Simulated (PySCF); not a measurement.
# IrCl6−: ligand-field states

Aim: compute the ligand-field states of IrCl6−.

Computed with PySCF 2.14.0 and routines of our own; the level stands in each step. Atoms count from 0.

## (1) The starting structure

7 atoms, charge -1, states of the metal's open shell are computed; geometry from: model geometry, bond lengths from ionic radii.

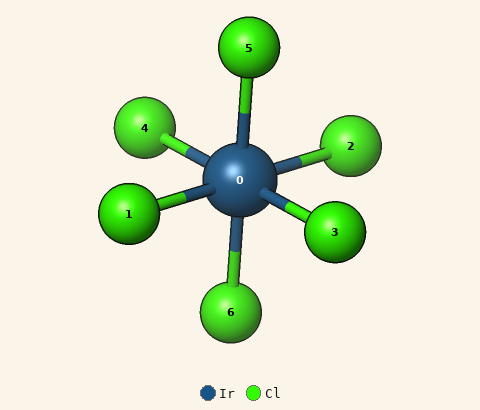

The starting geometry (iridium blue, chlorine green); sticks join atoms by distance alone.

## (2) Ligand-field states: state-averaged CASSCF in water

What the job is given:

```
{"job": {"kind": "lf", "basis": {"metal": "x2c-TZVPall", "ligand": "x2c-SVPall"}, "nevpt": true, "solvent": "water"}, "charge": -1, "metal": "Ir", "open_shell": "d4"}
Ir     0.000000     0.000000     0.000000
Cl     0.000000     0.000000     2.280000
Cl     0.000000     0.000000    -2.280000
Cl     2.280000     0.000000     0.000000
Cl    -2.280000     0.000000     0.000000
Cl     0.000000     2.280000     0.000000
Cl    -0.000000    -2.280000     0.000000
```

With the program's defaults for keys left out, this is: state-averaged CASSCF of the metal d shell, SC-NEVPT2 on the averaged canonical orbitals, state-interaction spin-orbit coupling.

Started as:

```console
$ OMP_NUM_THREADS=1 python lf_run.py task.json out
```

The driver reads the jobs from task.json and runs them one after another.

Log:

```text
basis functions 189, electrons 180, active (4e, 5o)
stage 1: DIIS on the effective Fock matrix, level shift 0.30
cycle   1  E = -20587.0235144374  dE = -2.059e+04  max|g| = 1.658e+00
cycle   2  E = -20588.8400254296  dE = -1.817e+00  max|g| = 9.378e-01
cycle   3  E = -20590.8342619998  dE = -1.994e+00  max|g| = 4.706e-01
cycle   4  E = -20589.8753127271  dE =  9.589e-01  max|g| = 4.818e-01
cycle   5  E = -20590.4325972818  dE = -5.573e-01  max|g| = 3.802e-01
cycle   6  E = -20589.7571711075  dE =  6.754e-01  max|g| = 5.738e-01
cycle   7  E = -20590.4147986261  dE = -6.576e-01  max|g| = 3.963e-01
cycle   8  E = -20589.7435333770  dE =  6.713e-01  max|g| = 5.535e-01
cycle   9  E = -20590.4498732583  dE = -7.063e-01  max|g| = 3.896e-01
cycle  10  E = -20590.9534857654  dE = -5.036e-01  max|g| = 2.481e-01
cycle  11  E = -20590.9789913911  dE = -2.551e-02  max|g| = 2.597e-01
cycle  12  E = -20590.9883375742  dE = -9.346e-03  max|g| = 2.480e-01
cycle  13  E = -20591.0027172528  dE = -1.438e-02  max|g| = 2.120e-01
cycle  14  E = -20591.0266222934  dE = -2.391e-02  max|g| = 1.704e-01
cycle  15  E = -20591.0435350528  dE = -1.691e-02  max|g| = 1.118e-01
stage 2: quasi-Newton rotations from the point of smallest gradient
cycle  18  E = -20591.0523675445  dE = -8.832e-03  max|g| = 1.939e-02
cycle  19  E = -20591.0539161857  dE = -1.549e-03  max|g| = 9.035e-03
cycle  20  E = -20591.0540516590  dE = -1.355e-04  max|g| = 4.031e-03
cycle  21  E = -20591.0540574301  dE = -5.771e-06  max|g| = 7.435e-04
cycle  22  E = -20591.0540580320  dE = -6.019e-07  max|g| = 2.367e-04
cycle  23  E = -20591.0540581177  dE = -8.566e-08  max|g| = 5.995e-05
cycle  24  E = -20591.0540581254  dE = -7.771e-09  max|g| = 1.873e-05
cycle  25  E = -20591.0540581257  dE = -2.947e-10  max|g| = 2.796e-06
converged average energy = -20591.0540581257

 mult deg   label        CASSCF/cm-1   NEVPT2/cm-1
   3   3   3T1g                0.0           0.0
   1   3   1T2g             6048.2        5789.1
   1   2   1Eg              7587.5        6465.2
   1   1   1A1g            15577.2       13493.7
   5   2   5Eg             22197.2       24413.7
   3   2   3Eg             31007.3       31950.4
   3   3   3T1g            32666.6       33754.5
   3   3   3T2g            33019.0       34233.1
   3   1   3A1g            33699.5       34610.0
   3   1   3A2g            34494.0       35105.8
   3   2   3Eg             34810.1       35161.2
   1   3   1T2g            36821.1       37457.3
   1   1   1A2g            36904.5       37480.9
   1   3   1T1g            37827.2       38066.0
   1   2   1Eg             38719.4       38619.7
   1   1   1A1g            42070.4       40608.0
   3   3   3T2g            44132.4       41129.8
   3   3   3T1g            44177.5       41539.9
   1   3   1T1g            48559.0       44828.9
   1   3   1T2g            49504.9       45544.0
   5   3   5T2g            56398.1       59235.7
   3   3   3T2g            65550.7       66248.6
   3   3   3T1g            66028.8       66359.2
   3   3   3T2g            69665.2       67643.0
   3   3   3T1g            68846.9       68147.7
   3   2   3Eg             68864.4       68345.1
   1   3   1T2g            69458.1       69552.9
   1   2   1Eg             71147.7       70518.5
   1   1   1A1g            71866.3       70740.8
   1   3   1T2g            74191.5       71844.7
   1   3   1T1g            76413.2       72941.7
   1   1   1A2g            77364.1       73501.1
   3   3   3T1g            80728.2       74041.6
   3   1   3A2g            79135.5       74835.9
   1   2   1Eg             82958.9       77046.3
   1   3   1T2g            88153.8       79439.9
   1   2   1Eg             96488.3       82986.2
   1   1   1A1g           101146.1       86465.4
   3   3   3T1g           102469.6       99208.1
   3   3   3T2g           107487.8      101587.1
   1   3   1T1g           105558.9      102150.0
   1   3   1T2g           113525.8      105031.7
   1   1   1A1g           143490.3      132548.2

spin-orbit levels / cm-1
      0.00  x1  3T1g 0.87 1A1g 0.08
   3478.94  x3  3T1g 0.96
   5687.75  x3  3T1g 0.77 1T2g 0.20
   5911.48  x2  3T1g 0.82 1Eg 0.14
  12266.84  x3  1T2g 0.77 3T1g 0.20
  12707.87  x2  1Eg 0.82 3T1g 0.15
  20258.47  x1  1A1g 0.87 3T1g 0.09
  29524.40  x1  5Eg 0.94 3T2g 0.04
  29530.17  x3  5Eg 0.92
  29546.60  x3  5Eg 0.88 3T1g 0.03
  29548.11  x2  5Eg 0.90 3T2g 0.03
  29579.89  x1  5Eg 0.86 3T1g 0.05 3T1g 0.03
  35348.15  x3  3Eg 0.52 3T1g 0.17 3T2g 0.12
  36810.22  x3  3Eg 0.75 3Eg 0.06 1T2g 0.04
  37309.59  x1  3T1g 0.85 5Eg 0.08
  37715.03  x3  3T1g 0.45 3T2g 0.14 3Eg 0.12
  38401.41  x2  3T2g 0.77 3T1g 0.06 3T1g 0.04
  39107.94  x3  3Eg 0.37 3T2g 0.28 1T2g 0.12
  39235.18  x3  3T2g 0.60 3Eg 0.25 3T1g 0.08
  39858.33  x3  3A2g 0.53 3T1g 0.17 3Eg 0.08
  40479.51  x3  3A1g 0.74 3T1g 0.14 3Eg 0.07
  40522.85  x3  3T1g 0.48 3A2g 0.28 3T2g 0.04
  40645.57  x2  3T1g 0.88 3T2g 0.04 1Eg 0.04
  41080.40  x3  3Eg 0.82 3T2g 0.07 3T1g 0.04
  41610.09  x3  3T2g 0.37 3Eg 0.29 3T1g 0.21
```

Wall time 48 s (1 thread of Arm Neoverse V1, shared host); peak memory 0.6 GiB.

Warnings kept with the result: an active orbital is not mainly the metal shell.

An active orbital is only 53 % metal, under the run's own bar for a metal shell, so levels, ζ, ground spin and magnetism of this run may not be those of the metal's shell and are not read here.

## (3) Ligand-field states: state-averaged CASSCF (bond length × 0.92) in water

What the job is given:

```
{"job": {"kind": "lf", "basis": {"metal": "x2c-TZVPall", "ligand": "x2c-SVPall"}, "nevpt": true, "solvent": "water", "reuse": true}, "charge": -1, "metal": "Ir", "open_shell": "d4"}
Ir     0.000000     0.000000     0.000000
Cl     0.000000     0.000000     2.097600
Cl     0.000000     0.000000    -2.097600
Cl     2.097600     0.000000     0.000000
Cl    -2.097600     0.000000     0.000000
Cl     0.000000     2.097600     0.000000
Cl    -0.000000    -2.097600     0.000000
```

Method: state-averaged CASSCF of the metal d shell, SC-NEVPT2 on the averaged canonical orbitals, state-interaction spin-orbit coupling.

Log:

```text
basis functions 189, electrons 180, active (4e, 5o)
start from the orbitals of the previous structure
stage 1: DIIS on the effective Fock matrix, level shift 0.30
cycle   1  E = -20581.2697047308  dE = -2.058e+04  max|g| = 1.629e+02
cycle   2  E = -20588.9351819873  dE = -7.665e+00  max|g| = 9.500e-01
cycle   3  E = -20590.1365273695  dE = -1.201e+00  max|g| = 6.662e-01
cycle   4  E = -20589.5647293589  dE =  5.718e-01  max|g| = 1.923e-01
cycle   5  E = -20589.6049599883  dE = -4.023e-02  max|g| = 1.145e-01
cycle   6  E = -20589.8417364600  dE = -2.368e-01  max|g| = 2.312e-01
cycle   7  E = -20590.3069108485  dE = -4.652e-01  max|g| = 3.255e-01
cycle   8  E = -20590.5489736070  dE = -2.421e-01  max|g| = 2.787e-01
cycle   9  E = -20590.6421504147  dE = -9.318e-02  max|g| = 1.917e-01
cycle  10  E = -20590.6991331785  dE = -5.698e-02  max|g| = 1.367e-01
cycle  11  E = -20590.7402165197  dE = -4.108e-02  max|g| = 1.188e-01
cycle  12  E = -20590.7652402180  dE = -2.502e-02  max|g| = 1.067e-01
cycle  13  E = -20590.7828032964  dE = -1.756e-02  max|g| = 1.036e-01
cycle  14  E = -20590.8016883468  dE = -1.889e-02  max|g| = 5.275e-02
cycle  15  E = -20590.8083859658  dE = -6.698e-03  max|g| = 7.382e-02
stage 2: quasi-Newton rotations from the point of smallest gradient
cycle  17  E = -20590.8183696287  dE = -1.668e-02  max|g| = 4.107e-02
cycle  19  E = -20590.8273357246  dE = -8.966e-03  max|g| = 2.668e-02
cycle  20  E = -20590.8310012526  dE = -3.666e-03  max|g| = 1.476e-02
cycle  21  E = -20590.8315860502  dE = -5.848e-04  max|g| = 3.049e-03
cycle  22  E = -20590.8316377917  dE = -5.174e-05  max|g| = 2.314e-03
cycle  23  E = -20590.8316440000  dE = -6.208e-06  max|g| = 2.810e-04
cycle  24  E = -20590.8316446937  dE = -6.937e-07  max|g| = 2.653e-04
cycle  25  E = -20590.8316448658  dE = -1.721e-07  max|g| = 1.783e-04
cycle  26  E = -20590.8316448980  dE = -3.227e-08  max|g| = 5.057e-05
cycle  27  E = -20590.8316449031  dE = -5.060e-09  max|g| = 4.130e-05
cycle  28  E = -20590.8316449041  dE = -1.026e-09  max|g| = 1.420e-05
cycle  29  E = -20590.8316449043  dE = -1.855e-10  max|g| = 4.083e-06
converged average energy = -20590.8316449043

 mult deg   label        CASSCF/cm-1   NEVPT2/cm-1
   3   3   3T1g                0.0           0.0
   1   3   1T2g             5502.3        4961.3
   1   2   1Eg              7283.0        5855.3
   1   1   1A1g            14945.1       12042.4
   5   2   5Eg             35362.9       35599.7
   3   2   3Eg             43582.6       42593.1
   3   3   3T1g            44862.8       43784.0
   3   3   3T2g            45160.3       44242.2
   3   1   3A1g            45699.2       44558.0
   3   1   3A2g            46544.3       44992.5
   3   2   3Eg             46775.6       45040.0
   1   1   1A2g            48793.7       47268.4
   1   3   1T2g            48821.9       47324.2
   1   3   1T1g            49680.1       47743.3
   1   2   1Eg             50444.9       48299.5
   1   1   1A1g            53003.5       49791.2
   3   3   3T2g            56035.1       50592.8
   3   3   3T1g            56177.5       50964.9
   1   3   1T1g            60197.3       54106.0
   1   3   1T2g            61043.1       54622.0
   5   3   5T2g            80880.0       80326.9
   3   3   3T2g            89463.8       87056.5
   3   3   3T1g            89978.7       87258.4
   3   3   3T2g            93686.8       88470.4
   3   3   3T1g            92137.7       88510.8
   3   2   3Eg             92657.0       88672.9
   1   3   1T2g            93164.5       90177.2
   1   2   1Eg             94736.6       90981.9
   1   1   1A1g            95345.4       91165.4
   1   3   1T2g            97368.9       92190.6
   1   3   1T1g            99596.6       93190.2
   1   1   1A2g           100992.6       93760.3
   3   1   3A2g           101695.1       94597.6
   3   3   3T1g           104681.0       94649.9
   1   2   1Eg            105962.6       97038.4
   1   3   1T2g           111034.7       99480.4
   1   2   1Eg            119492.3      102634.1
   1   1   1A1g           123778.9      105691.6
   3   3   3T1g           137137.1      131254.0
   3   3   3T2g           142205.0      133473.1
   1   3   1T1g           140180.3      134073.3
   1   3   1T2g           147799.1      137024.3
   1   1   1A1g           188216.8      177823.2

spin-orbit levels / cm-1
      0.00  x1  3T1g 0.89 1A1g 0.08
   3217.12  x1  3T1g 0.98
   3217.15  x2  3T1g 0.98
   5203.63  x2  3T1g 0.76 1T2g 0.22
   5203.65  x1  3T1g 0.76 1T2g 0.22
   5464.28  x2  3T1g 0.82 1Eg 0.16
  11087.74  x1  1T2g 0.76 3T1g 0.22
  11087.78  x2  1T2g 0.76 3T1g 0.22
  11710.89  x1  1Eg 0.82 3T1g 0.16
  11710.93  x1  1Eg 0.82 3T1g 0.16
  18401.84  x1  1A1g 0.89 3T1g 0.09
  40081.70  x1  5Eg 0.86 3T1g 0.07
  40086.32  x1  5Eg 0.88 3T1g 0.04
  40086.34  x2  5Eg 0.88 3T1g 0.04
  40114.95  x2  5Eg 0.91 3T2g 0.04
  40128.45  x2  5Eg 0.92
  40128.48  x1  5Eg 0.92
  40149.37  x1  5Eg 0.93 3T2g 0.04
  45347.41  x3  3Eg 0.46 3T1g 0.21 3T2g 0.14
  46863.25  x1  3Eg 0.68 3Eg 0.10 1T2g 0.05
  46863.26  x2  3Eg 0.68 3Eg 0.10 1T2g 0.05
  46923.79  x1  3T1g 0.86 5Eg 0.09
  47382.25  x1  3T1g 0.41 3T2g 0.18 3Eg 0.13
  47382.26  x1  3T1g 0.41 3T2g 0.18 3Eg 0.13
  47382.28  x1  3T1g 0.41 3T2g 0.18 3Eg 0.13
  48014.35  x1  3T2g 0.80 3T1g 0.05 5Eg 0.04
  48014.36  x1  3T2g 0.80 3T1g 0.05 5Eg 0.04
  48604.46  x3  3Eg 0.36 3T2g 0.26 3Eg 0.14
  48981.99  x3  3T2g 0.56 3Eg 0.31 3T1g 0.08
  49392.39  x1  3A2g 0.51 3T1g 0.16 3Eg 0.12
```

It took 43 s on 1 thread of Arm Neoverse V1, shared host; peak memory 0.62 GiB.

Warnings kept with the result: an active orbital is not mainly the metal shell.

An active orbital is only 53 % metal, under the run's own bar for a metal shell, so levels, ζ, ground spin and magnetism of this run may not be those of the metal's shell and are not read here.

## (4) Ligand-field states: state-averaged CASSCF (bond length × 0.95) in water

What the job is given:

```
{"job": {"kind": "lf", "basis": {"metal": "x2c-TZVPall", "ligand": "x2c-SVPall"}, "nevpt": true, "solvent": "water", "reuse": true}, "charge": -1, "metal": "Ir", "open_shell": "d4"}
Ir     0.000000     0.000000     0.000000
Cl     0.000000     0.000000     2.166000
Cl     0.000000     0.000000    -2.166000
Cl     2.166000     0.000000     0.000000
Cl    -2.166000     0.000000     0.000000
Cl     0.000000     2.166000     0.000000
Cl    -0.000000    -2.166000     0.000000
```

Method: state-averaged CASSCF of the metal d shell, SC-NEVPT2 on the averaged canonical orbitals, state-interaction spin-orbit coupling.

Log:

```text
basis functions 189, electrons 180, active (4e, 5o)
start from the orbitals of the previous structure
stage 1: DIIS on the effective Fock matrix, level shift 0.30
cycle   1  E = -20588.9088004293  dE = -2.059e+04  max|g| = 7.153e+01
cycle   2  E = -20589.7443133834  dE = -8.355e-01  max|g| = 3.307e-01
cycle   3  E = -20590.6519617970  dE = -9.076e-01  max|g| = 5.253e-01
cycle   4  E = -20590.9270876465  dE = -2.751e-01  max|g| = 1.332e-01
cycle   5  E = -20590.9455004846  dE = -1.841e-02  max|g| = 4.609e-02
cycle   6  E = -20590.9474751059  dE = -1.975e-03  max|g| = 2.475e-02
cycle   7  E = -20590.9481162912  dE = -6.412e-04  max|g| = 7.539e-03
cycle   8  E = -20590.9481956283  dE = -7.934e-05  max|g| = 2.339e-03
cycle   9  E = -20590.9482060196  dE = -1.039e-05  max|g| = 1.081e-03
cycle  10  E = -20590.9482079693  dE = -1.950e-06  max|g| = 5.553e-04
cycle  11  E = -20590.9482084943  dE = -5.250e-07  max|g| = 2.668e-04
cycle  12  E = -20590.9482086364  dE = -1.421e-07  max|g| = 1.140e-04
cycle  13  E = -20590.9482086601  dE = -2.365e-08  max|g| = 5.256e-05
cycle  14  E = -20590.9482086647  dE = -4.628e-09  max|g| = 3.399e-05
cycle  15  E = -20590.9482086663  dE = -1.597e-09  max|g| = 1.921e-05
cycle  16  E = -20590.9482086667  dE = -4.511e-10  max|g| = 1.061e-05
cycle  17  E = -20590.9482086668  dE = -9.459e-11  max|g| = 5.991e-06
converged average energy = -20590.9482086668

 mult deg   label        CASSCF/cm-1   NEVPT2/cm-1
   3   3   3T1g                0.0           0.0
   1   3   1T2g             5740.0        5282.0
   1   2   1Eg              7408.2        6097.2
   1   1   1A1g            15265.6       12612.8
   5   2   5Eg             29899.0       30825.3
   3   2   3Eg             38409.2       38084.7
   3   3   3T1g            39801.4       39463.7
   3   3   3T2g            40124.4       39929.2
   3   1   3A1g            40732.9       40288.9
   3   1   3A2g            41575.2       40754.1
   3   2   3Eg             41844.6       40806.0
   1   1   1A2g            43893.3       43084.4
   1   3   1T2g            43869.2       43096.8
   1   3   1T1g            44797.0       43594.8
   1   2   1Eg             45627.4       44167.6
   1   1   1A1g            48484.9       45846.4
   3   3   3T2g            51127.7       46525.5
   3   3   3T1g            51246.1       46904.5
   1   3   1T1g            55426.9       50142.5
   1   3   1T2g            56327.4       50743.3
   5   3   5T2g            70637.6       71303.2
   3   3   3T2g            79510.4       78233.2
   3   3   3T1g            80006.9       78390.9
   3   3   3T2g            83704.9       79673.9
   3   3   3T1g            82412.5       79863.3
   3   2   3Eg             82722.6       80025.0
   1   3   1T2g            83314.3       81457.4
   1   2   1Eg             84911.0       82314.4
   1   1   1A1g            85562.1       82519.9
   1   3   1T2g            87743.8       83599.8
   1   3   1T1g            89955.3       84647.3
   1   1   1A2g            91162.7       85217.5
   3   3   3T1g            94773.9       85983.5
   3   1   3A2g            92272.8       86221.6
   1   2   1Eg             96398.9       88625.8
   1   3   1T2g           101555.6       91085.4
   1   2   1Eg            109969.2       94477.3
   1   1   1A1g           114434.4       97712.3
   3   3   3T1g           122571.1      117866.0
   3   3   3T2g           127634.4      120187.1
   1   3   1T1g           125659.5      120773.0
   1   3   1T2g           133453.1      123804.2
   1   1   1A1g           169278.8      161213.4

spin-orbit levels / cm-1
      0.00  x1  3T1g 0.88 1A1g 0.08
   3328.88  x3  3T1g 0.97
   5403.76  x3  3T1g 0.77 1T2g 0.21
   5651.71  x2  3T1g 0.82 1Eg 0.15
  11566.80  x3  1T2g 0.76 3T1g 0.22
  12122.49  x2  1Eg 0.82 3T1g 0.16
  19162.79  x1  1A1g 0.88 3T1g 0.09
  35568.51  x2  5Eg 0.88 3T1g 0.03
  35568.53  x1  5Eg 0.88 3T1g 0.03
  35578.20  x1  5Eg 0.86 3T1g 0.06
  35587.41  x2  5Eg 0.91 3T2g 0.03
  35591.15  x1  5Eg 0.92
  35591.17  x2  5Eg 0.92
  35603.93  x1  5Eg 0.94 3T2g 0.04
  41078.22  x3  3Eg 0.48 3T1g 0.20 3T2g 0.13
  42596.95  x2  3Eg 0.71 3Eg 0.08 1T2g 0.04
  42596.97  x1  3Eg 0.71 3Eg 0.08 1T2g 0.04
  42770.08  x1  3T1g 0.86 5Eg 0.09
  43223.83  x3  3T1g 0.42 3T2g 0.17 3Eg 0.13
  43869.73  x2  3T2g 0.79 3T1g 0.06 5Eg 0.04
  44517.22  x3  3Eg 0.36 3T2g 0.27 3Eg 0.12
  44802.72  x3  3T2g 0.57 3Eg 0.29 3T1g 0.08
  45298.13  x3  3A2g 0.50 3T1g 0.18 3Eg 0.11
  45876.26  x3  3A1g 0.75 3T1g 0.14 3Eg 0.07
  45900.39  x3  3T1g 0.50 3A2g 0.29 3T2g 0.04
  45998.09  x1  3T1g 0.88 3T2g 0.03 1Eg 0.03
  45998.11  x1  3T1g 0.88 3T2g 0.03 1Eg 0.03
  46423.35  x3  3Eg 0.83 3T2g 0.06 3T1g 0.05
  46945.50  x3  3T2g 0.39 3Eg 0.29 3T1g 0.20
```

It took 31 s on 1 thread of Arm Neoverse V1, shared host; peak memory 0.61 GiB.

Warnings kept with the result: an active orbital is not mainly the metal shell.

An active orbital is only 53 % metal, under the run's own bar for a metal shell, so levels, ζ, ground spin and magnetism of this run may not be those of the metal's shell and are not read here.

(Part 1 of 3 ends here.)
